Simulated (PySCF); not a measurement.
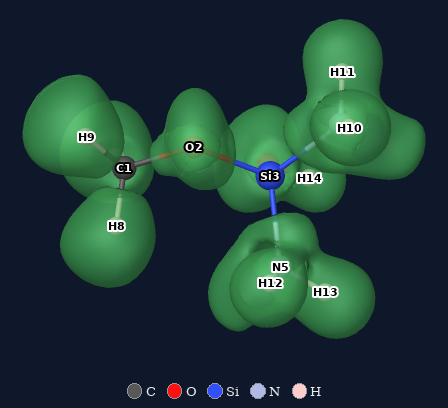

The picture shows: CH₈N₂O₂Si (SMILES CO[Si](N)(N)O). Isosurface of the ELF at 0.75 (green), seen across its widest extent. Only the valence region is drawn (cores and ρ < 0.01 e/Å³ removed).

Geometry: GFN2-xTB.

All numbers below come from PBE0/def2-SVPD, SCF density, gas phase in PySCF 2.14.0.

```xyz
14

C     1.7544    1.2465   -0.4035
O     0.3988    1.1108   -0.0777
Si   -0.3880   -0.2706    0.2568
N    -1.9831    0.1079    0.8138
N    -0.4107   -1.2831   -1.1488
O     0.4121   -1.0415    1.4499
H     2.3808    0.8482    0.3960
H     1.9839    0.7132   -1.3282
H     1.9573    2.3104   -0.5335
H    -2.5939    0.5718    0.1616
H    -2.0457    0.5819    1.7008
H    -0.6704   -0.8495   -2.0193
H    -0.8656   -2.1784   -1.0791
H     0.0694   -1.8682    1.7740
```

Where are the electrons localised?

Answer. At this value the surface marks out three regions around hydrogen nuclei, one region on O in which the atom's valence shell and bonds are merged, two joined regions spread over several atoms (H, N), in which their bonds and any lone pairs are merged and one joined region spread over several atoms (H, O), in which their bonds and any lone pairs are merged.

Values along some short contacts:
C–O (1.40 Å): the ELF peaks at about 0.90 between the atoms, as expected for a polar covalent bond. Si–O (1.62 Å): the ELF peaks at about 0.85 between the atoms; a polar covalent bond.

The TDDFT PBE0/def2-SVPD run behind this (14 atoms in its input) took 57 s of wall time on one thread of Arm Neoverse N1, with a peak memory of 0.73 GiB. The host was shared, so the time is rough.
